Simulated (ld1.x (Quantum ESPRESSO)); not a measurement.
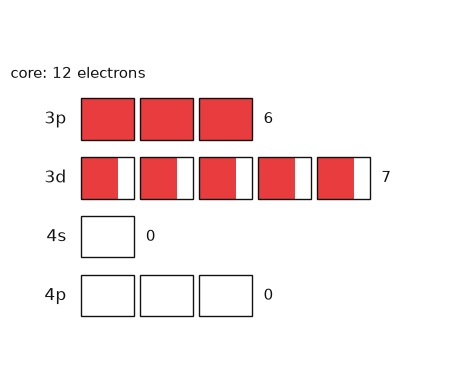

The valence shells of the reference configuration: a box for each of the 2l + 1 orbitals, shaded by the share of the shell that is filled, with the electron count at the right.

## Run report: Ni, pseudopotential generation (part 1 of 2)

Nickel (Ni, Z = 28), core [Ne] 3s2, reference valence 3p6 3d7 4s0 4p0 (an ion of charge +3), valence charge 16. Computed at this level: PAW potential, PBE, scalar-relativistic, made with ld1.x (Quantum ESPRESSO) 7.5.

Input:
```
 &input
   title='Ni', zed=28., rel=1, dft='PBE', iswitch=3,
   config='[Ar] 3d7 4s0 4p0',
   nld=3, rlderiv=1.70, eminld=-10.0, emaxld=5.0, deld=0.04
 /
 &inputp
   pseudotype=3, lpaw=.true., tm=.true., lloc=-1, rcloc=1.50,
   nlcc=.true., rcore=1.30,
   which_augfun='BG', rmatch_augfun=1.05,
   file_pseudopw='Ni.UPF', file_wfcaegen='ae.wfc', file_wfcncgen='nc.wfc', file_beta='beta', file_chi='chi', file_wfcusgen='us.wfc'
 /
6
4S  1  0   0.00   0.00  1.30  1.55  0.0
4S  1  0   0.00  -1.90  1.30  1.55  0.0
3P  2  1   6.00   0.00  1.05  1.45  0.0
4P  3  1   0.00   0.00  1.05  1.45  0.0
3D  3  2   7.00   0.00  1.20  1.50  0.0
3D  3  2   0.00  -3.15  1.20  1.50  0.0
 &test
   configts(1)='3p6 3d7 4s0 4p0'
 /
```

Input of the test run:
```
 &input
   title='Ni', zed=28., rel=1, dft='PBE', iswitch=2,
   config='[Ar] 3d7 4s0 4p0'
 /
 &test
   file_pseudo='Ni.UPF', nconf=8,
   configts(1)='3p6 3d7 4s0 4p0',
   configts(2)='3p6 3d8 4s2 4p0',
   configts(3)='3p6 3d8 4s1 4p0',
   configts(4)='3p6 3d8 4s0 4p0',
   configts(5)='3p6 3d7 4s2 4p1',
   configts(6)='3p6 3d7 4s2 4p0',
   configts(7)='3p6 3d8.5 4s1.5 4p0',
   configts(8)='3p6 3d8 4s0 4p2'
 /
```

Command:
```bash
ld1.x < Ni.in > Ni.out
```

The program's output:
```
     Program LD1 v.7.5
     --------------------------- All-electron run ----------------------------

     Ni
     scalar relativistic calculation

     atomic number is 28.00
     dft =PBE   lsd =0 sic =0 latt =0  beta=0.20 tr2=1.0E-14
     Exchange-correlation= PBE
                           (   1   4   3   4   0   0   0)
     mesh =1195 r(mesh) =  98.77016 a.u. xmin = -7.00 dx = 0.01250
     1 Ry =  13.60569312 eV, c = 137.03599908

     n l     nl                  e(Ry)          e(Ha)          e(eV)
     1 0     1S 1( 2.00)      -606.5502      -303.2751     -8252.5362
     2 0     2S 1( 2.00)       -75.1329       -37.5665     -1022.2353
     2 1     2P 1( 6.00)       -65.0518       -32.5259      -885.0746
     3 0     3S 1( 2.00)       -11.0676        -5.5338      -150.5830
     3 1     3P 1( 6.00)        -8.1368        -4.0684      -110.7069
     3 2     3D 1( 7.00)        -3.4591        -1.7295       -47.0633
     4 0     4S 1( 0.00)        -2.4604        -1.2302       -33.4755
     4 1     4P 1( 0.00)        -1.8705        -0.9352       -25.4493

     final scf error:  7.1E-15 reached in  40 iterations

     Etot =   -3036.363194 Ry,   -1518.181597 Ha,  -41311.825831 eV

     Ekin =    3078.719297 Ry,    1539.359648 Ha,   41888.109963 eV
     Encl =   -7215.364903 Ry,   -3607.682451 Ha,  -98170.040635 eV
     Eh   =    1224.632686 Ry,     612.316343 Ha,   16661.976513 eV
     Exc  =    -124.350274 Ry,     -62.175137 Ha,   -1691.871672 eV

     normalization and overlap integrals

     s(1S/1S) =  1.000000  <r> =   0.0541  <r2> =    0.0039  r(max) =   0.0353
     s(2S/2S) =  1.000000  <r> =   0.2449  <r2> =    0.0708  r(max) =   0.2055
     s(2P/2P) =  1.000000  <r> =   0.2153  <r2> =    0.0569  r(max) =   0.1641
     s(3S/3S) =  1.000000  <r> =   0.7354  <r2> =    0.6236  r(max) =   0.6410
     s(3P/3P) =  1.000000  <r> =   0.7692  <r2> =    0.6960  r(max) =   0.6410
     s(3D/3D) =  1.000000  <r> =   0.8961  <r2> =    1.0188  r(max) =   0.6174
     s(4S/4S) =  1.000000  <r> =   2.1252  <r2> =    5.0952  r(max) =   1.8782
     s(4P/4P) =  1.000000  <r> =   2.4461  <r2> =    6.7734  r(max) =   2.1550

     ------------------------ End of All-electron run ------------------------

     --------------------- Generating PAW atomic setup --------------------

      Generating local potential from pseudized AE potential:
      Matching radius rcloc =   1.5000

      Local pseudo, rcloc= 1.519 Estimated cut-off energy=     9.96 Ry

      Computing core charge for nlcc:

       r > 1.31 : true rho core
       r < 1.31 : rho core = a sin(br)/r    a=   0.76  b=   2.11

      Integrated core pseudo-charge :   0.57
      Wfc-us  4S rcutus= 1.557  Estimated cut-off energy=    49.23 Ry
      Wfc-us  4S rcutus= 1.557  Estimated cut-off energy=    17.24 Ry
      Wfc-us  3P rcutus= 1.445  Estimated cut-off energy=    41.33 Ry
      Wfc-us  4P rcutus= 1.445  Estimated cut-off energy=    78.94 Ry
      Wfc-us  3D rcutus= 1.519  Estimated cut-off energy=    51.31 Ry
      Wfc-us  3D rcutus= 1.519  Estimated cut-off energy=    55.45 Ry

     Required augmentation: BG   radius:    1.050000
     Message from routine us2paw:
     WARNING: using Bloechl style augmentation functions is not a good idea, as analytical overlap are not implemented in pwscf: use BESSEL or GAUSS instead.
     Message from routine us2paw:
     WARNING: using Bloechl style augmentation functions is not a good idea, as analytical overlap are not implemented in pwscf: use BESSEL or GAUSS instead.
     Message from routine us2paw:
     WARNING: using Bloechl style augmentation functions is not a good idea, as analytical overlap are not implemented in pwscf: use BESSEL or GAUSS instead.
     Message from routine us2paw:
     WARNING: using Bloechl style augmentation functions is not a good idea, as analytical overlap are not implemented in pwscf: use BESSEL or GAUSS instead.
     Message from routine us2paw:
     WARNING: using Bloechl style augmentation functions is not a good idea, as analytical overlap are not implemented in pwscf: use BESSEL or GAUSS instead.
     Message from routine us2paw:
     WARNING: using Bloechl style augmentation functions is not a good idea, as analytical overlap are not implemented in pwscf: use BESSEL or GAUSS instead.
     Message from routine us2paw:
     WARNING: using Bloechl style augmentation functions is not a good idea, as analytical overlap are not implemented in pwscf: use BESSEL or GAUSS instead.
     Message from routine us2paw:
     WARNING: using Bloechl style augmentation functions is not a good idea, as analytical overlap are not implemented in pwscf: use BESSEL or GAUSS instead.
     Message from routine us2paw:
     WARNING: using Bloechl style augmentation functions is not a good idea, as analytical overlap are not implemented in pwscf: use BESSEL or GAUSS instead.
     Message from routine us2paw:
     WARNING: using Bloechl style augmentation functions is not a good idea, as analytical overlap are not implemented in pwscf: use BESSEL or GAUSS instead.
     Message from routine us2paw:
     WARNING: using Bloechl style augmentation functions is not a good idea, as analytical overlap are not implemented in pwscf: use BESSEL or GAUSS instead.
     Message from routine us2paw:
     WARNING: using Bloechl style augmentation functions is not a good idea, as analytical overlap are not implemented in pwscf: use BESSEL or GAUSS instead.
     Message from routine us2paw:
     WARNING: using Bloechl style augmentation functions is not a good idea, as analytical overlap are not implemented in pwscf: use BESSEL or GAUSS instead.
     Message from routine us2paw:
     WARNING: using Bloechl style augmentation functions is not a good idea, as analytical overlap are not implemented in pwscf: use BESSEL or GAUSS instead.
     Message from routine us2paw:
     WARNING: using Bloechl style augmentation functions is not a good idea, as analytical overlap are not implemented in pwscf: use BESSEL or GAUSS instead.
     Message from routine us2paw:
     WARNING: using Bloechl style augmentation functions is not a good idea, as analytical overlap are not implemented in pwscf: use BESSEL or GAUSS instead.
     Message from routine us2paw:
     WARNING: using Bloechl style augmentation functions is not a good idea, as analytical overlap are not implemented in pwscf: use BESSEL or GAUSS instead.
     Message from routine us2paw:
     WARNING: using Bloechl style augmentation functions is not a good idea, as analytical overlap are not implemented in pwscf: use BESSEL or GAUSS instead.
     Message from routine us2paw:
     WARNING: using Bloechl style augmentation functions is not a good idea, as analytical overlap are not implemented in pwscf: use BESSEL or GAUSS instead.
     Message from routine us2paw:
     WARNING: using Bloechl style augmentation functions is not a good idea, as analytical overlap are not implemented in pwscf: use BESSEL or GAUSS instead.
     Message from routine us2paw:
     WARNING: using Bloechl style augmentation functions is not a good idea, as analytical overlap are not implemented in pwscf: use BESSEL or GAUSS instead.
     Message from routine us2paw:
     WARNING: using Bloechl style augmentation functions is not a good idea, as analytical overlap are not implemented in pwscf: use BESSEL or GAUSS instead.
     Message from routine us2paw:
     WARNING: using Bloechl style augmentation functions is not a good idea, as analytical overlap are not implemented in pwscf: use BESSEL or GAUSS instead.
     Message from routine us2paw:
     WARNING: using Bloechl style augmentation functions is not a good idea, as analytical overlap are not implemented in pwscf: use BESSEL or GAUSS instead.
     Message from routine us2paw:
     WARNING: using Bloechl style augmentation functions is not a good idea, as analytical overlap are not implemented in pwscf: use BESSEL or GAUSS instead.
     Message from routine us2paw:
     WARNING: using Bloechl style augmentation functions is not a good idea, as analytical overlap are not implemented in pwscf: use BESSEL or GAUSS instead.
     Gaussians generated with zeta:    28.064768

     Estimated PAW energy = -343.704872 Ryd

     The PAW screened D coefficients
     2.30152    -0.82857     0.00000     0.00000     0.00000     0.00000
    -0.82857     0.41824     0.00000     0.00000     0.00000     0.00000
     0.00000     0.00000    -6.28675    -0.57687     0.00000     0.00000
     0.00000     0.00000    -0.57687    -2.54334     0.00000     0.00000
     0.00000     0.00000     0.00000     0.00000    -3.56229    -1.89698
     0.00000     0.00000     0.00000     0.00000    -1.89698    -1.00907

     The PAW descreened D coefficients (US)
   -17.62107     2.22424     0.00000     0.00000     0.00000     0.00000
     2.22424     1.97462     0.00000     0.00000     0.00000     0.00000
     0.00000     0.00000    15.67952    -8.09384     0.00000     0.00000
     0.00000     0.00000    -8.09384   -16.75153     0.00000     0.00000
     0.00000     0.00000     0.00000     0.00000    21.72335    12.00875
     0.00000     0.00000     0.00000     0.00000    12.00875     6.63947

     ------------------- End of pseudopotential generation -------------------

     --------------------------- All-electron run ----------------------------

     Ni
     scalar relativistic calculation

     atomic number is 28.00
     dft = SLA  PW   PBX  PBC   lsd =0 sic =0 latt =0  beta=0.20 tr2=1.0E-14
     Exchange-correlation=  SLA  PW   PBX  PBC
                           (   1   4   3   4   0   0   0)
     mesh =1195 r(mesh) =  98.77016 a.u. xmin = -7.00 dx = 0.01250
     1 Ry =  13.60569312 eV, c = 137.03599908

     n l     nl                  e(Ry)          e(Ha)          e(eV)
     1 0     1S 1( 2.00)      -606.5502      -303.2751     -8252.5362
     2 0     2S 1( 2.00)       -75.1329       -37.5665     -1022.2353
     2 1     2P 1( 6.00)       -65.0518       -32.5259      -885.0746
     3 0     3S 1( 2.00)       -11.0676        -5.5338      -150.5830
     3 1     3P 1( 6.00)        -8.1368        -4.0684      -110.7069
     3 2     3D 1( 7.00)        -3.4591        -1.7295       -47.0633
     4 0     4S 1( 0.00)        -2.4604        -1.2302       -33.4755
     4 1     4P 1( 0.00)        -1.8705        -0.9352       -25.4493

     final scf error:  7.1E-15 reached in  40 iterations

     Etot =   -3036.363194 Ry,   -1518.181597 Ha,  -41311.825831 eV

     Ekin =    3078.719297 Ry,    1539.359648 Ha,   41888.109963 eV
     Encl =   -7215.364903 Ry,   -3607.682451 Ha,  -98170.040635 eV
     Eh   =    1224.632686 Ry,     612.316343 Ha,   16661.976513 eV
     Exc  =    -124.350274 Ry,     -62.175137 Ha,   -1691.871672 eV

     normalization and overlap integrals

     s(1S/1S) =  1.000000  <r> =   0.0541  <r2> =    0.0039  r(max) =   0.0353
     s(2S/2S) =  1.000000  <r> =   0.2449  <r2> =    0.0708  r(max) =   0.2055
     s(2P/2P) =  1.000000  <r> =   0.2153  <r2> =    0.0569  r(max) =   0.1641
     s(3S/3S) =  1.000000  <r> =   0.7354  <r2> =    0.6236  r(max) =   0.6410
     s(3P/3P) =  1.000000  <r> =   0.7692  <r2> =    0.6960  r(max) =   0.6410
     s(3D/3D) =  1.000000  <r> =   0.8961  <r2> =    1.0188  r(max) =   0.6174
     s(4S/4S) =  1.000000  <r> =   2.1252  <r2> =    5.0952  r(max) =   1.8782
     s(4P/4P) =  1.000000  <r> =   2.4461  <r2> =    6.7734  r(max) =   2.1550

     ------------------------ End of All-electron run ------------------------

     Computing logarithmic derivative in   1.71012

       Warning: n=1, l=0 expected 0 nodes, found 1
       Setting wfc to zero for this iteration
       (This warning will only be printed once per wavefunction)

       Zero norm: self consistency problem; state:  3 (l=  0, j=0.0)
     Computing logarithmic derivative in   1.71012
     Computing the partial wave expansion
     R is outside the sphere for l=    0 j= 0.00
     R is outside the sphere for l=    0 j= 0.00
     R is outside the sphere for l=    1 j= 0.00
     R is outside the sphere for l=    1 j= 0.00
     R is outside the sphere for l=    2 j= 0.00
     R is outside the sphere for l=    2 j= 0.00

     ---------------------- Testing the pseudopotential ----------------------

     Ni
     scalar relativistic calculation

     atomic number is 28.00   valence charge is 16.00
     dft = SLA  PW   PBX  PBC   lsd =0 sic =0 latt =0  beta=0.20 tr2=1.0E-14
     mesh =1195 r(mesh) =  98.77016 xmin = -7.00 dx = 0.01250

     n l     nl             e AE (Ry)        e PS (Ry)    De AE-PS (Ry)
     2 1     3P   1( 6.00)       -8.13681       -8.13681        0.00000
     3 2     3D   1( 7.00)       -3.45909       -3.45909        0.00001
     1 0     4S   1( 0.00)       -2.46040       -2.46040        0.00000
     3 1     4P   1( 0.00)       -1.87049       -1.87048       -0.00001

     eps = 6.2E-15  iter =  5

     Etot =   -3036.363194 Ry,   -1518.181597 Ha,  -41311.825831 eV
     Etotps =  -343.704880 Ry,    -171.852440 Ha,   -4676.343118 eV

     Ekin =     311.135979 Ry,     155.567990 Ha,    4233.220653 eV
     Encl =    -715.292485 Ry,    -357.646243 Ha,   -9732.050050 eV
     Ehrt =     184.801895 Ry,      92.400947 Ha,    2514.357868 eV
     Ecxc =    -124.350268 Ry,     -62.175134 Ha,   -1691.871589 eV
     (Ecc =      -0.393737 Ry,      -0.196868 Ha,      -5.357063 eV)

     ---------------------- End of pseudopotential test ----------------------
```

Output of the test run (extracts):
```
     ---------------------- Testing the pseudopotential ----------------------

     Ni
     scalar relativistic calculation

     atomic number is 28.00   valence charge is 16.00
     dft =SLA  PW   PBX  PBC   lsd =0 sic =0 latt =0  beta=0.20 tr2=1.0E-14
     mesh =1195 r(mesh) =  98.77016 xmin = -7.00 dx = 0.01250

     n l     nl             e AE (Ry)        e PS (Ry)    De AE-PS (Ry)
     2 1     3P   1( 6.00)       -8.13681       -8.13681        0.00000
     3 2     3D   1( 7.00)       -3.45909       -3.45909        0.00001
     1 0     4S   1( 0.00)       -2.46040       -2.46040        0.00000
     3 1     4P   1( 0.00)       -1.87049       -1.87048       -0.00001

     eps = 6.2E-15  iter =  5

     Etot =   -3036.363194 Ry,   -1518.181597 Ha,  -41311.825830 eV
     Etotps =  -343.704880 Ry,    -171.852440 Ha,   -4676.343118 eV

     Ekin =     311.135979 Ry,     155.567990 Ha,    4233.220653 eV
     Encl =    -715.292485 Ry,    -357.646243 Ha,   -9732.050050 eV
     Ehrt =     184.801895 Ry,      92.400947 Ha,    2514.357868 eV
     Ecxc =    -124.350268 Ry,     -62.175134 Ha,   -1691.871589 eV
     (Ecc =      -0.393737 Ry,      -0.196868 Ha,      -5.357063 eV)

     ---------------------- End of pseudopotential test ----------------------
```

(Continued in part 2.) Outcome of the run: generated, but the overlap operator is not positive, so unusable; ld1.x warns of wrong node counts.

The calculation behind this took 3.6 s (wall time) on one thread (processor not recorded).
